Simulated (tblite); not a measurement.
**Frequency calculation of CH$_{8}$BNSSi**

System: CH$_{8}$BNSSi.
Method: GFN2-xTB harmonic vibrations, gas phase (tblite 0.8.0).

It belongs to a series of runs on one base structure; here: H on B replaced by NHSiH3.

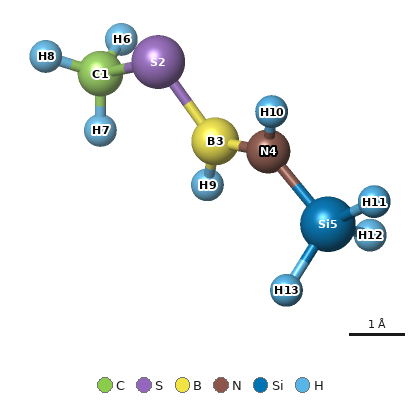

The input geometry (ball-and-stick view, seen at a tilt; atoms are numbered from 1 in the order of the input).

**Results in brief**

```tsv
quantity	value
outcome	converged
total energy	−419.7529 eV
zero-point energy	56.9510 kcal/mol
hardware	1 CPU thread, shared host
peak memory	0.18 GiB
```

**Input file**
```
{"job": {"kind": "ir", "xc": "GFN2-xTB", "basis": "xTB"}, "charge": 0, "multiplicity": 1}
C     -2.882793    -0.044901    -0.581454
S     -1.652531    -0.850624     0.502788
B     -0.112518    -0.071201     0.020790
N      1.078445    -0.430743     0.657969
Si     2.698783     0.126320     0.345304
H     -3.404643     0.717272    -0.010328
H     -2.385406     0.398047    -1.436789
H     -3.583919    -0.807518    -0.904788
H     -0.108771     0.727174    -0.833918
H      0.994452    -1.127916     1.383459
H      3.503536    -0.506726     1.389453
H      2.734747     1.586133     0.443478
H      3.116231    -0.298575    -0.993691
```

The first line tells a small driver script what to run in tblite; the rest is the geometry in Å.

Launched with:
```bash
OMP_NUM_THREADS=1 python <driver script> task.json out
```

**The program's output**
```
mode    cm-1     km/mol
  1     -63.2      0.28
  2     -30.2      0.09
  3      99.5      0.00
  4     123.2      1.93
  5     138.6      4.83
  6     273.2      8.16
  7     287.9      4.54
  8     559.8    135.10
  9     602.6     67.45
 10     608.9     35.40
 11     725.9      7.75
 12     748.1    215.53
 13     762.6     50.69
 14     765.6     57.63
 15     790.7    206.03
 16     800.9    337.21
 17     843.9    207.65
 18     948.1      0.78
 19     959.3      0.95
 20    1039.7     30.20
 21    1214.8      3.47
 22    1319.5      3.27
 23    1333.8    870.13
 24    1448.3      4.62
 25    1460.3      3.41
 26    2237.2    358.79
 27    2260.5    257.12
 28    2268.4    242.48
 29    2633.6    120.86
 30    3032.9      8.04
 31    3047.7      5.92
 32    3056.8      6.74
 33    3445.3      0.15
```

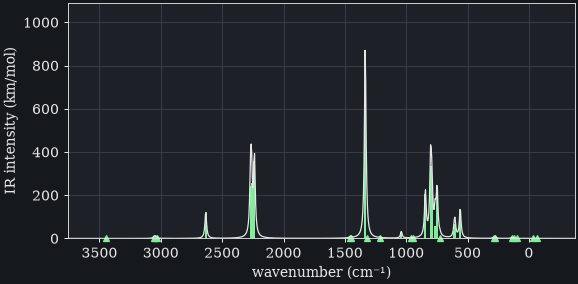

Harmonic infrared spectrum, unscaled: sticks (degenerate modes added up, dark ones marked on the axis) with a Lorentzian envelope of 16 cm⁻¹ full width, scaled to the tallest stick; imaginary modes are drawn at negative wavenumbers. 33 modes from 63i to 3445 cm⁻¹, 2 imaginary beyond 8i (63i, 30i cm⁻¹): not a minimum. The strongest line is at 1334 cm⁻¹ (870 km/mol).

Timing: the GFN2-xTB harmonic vibrations run behind this (13 atoms in its input) took 0.45 s of wall time on one thread of AMD EPYC 7R43. The machine was shared, so the time is rough.
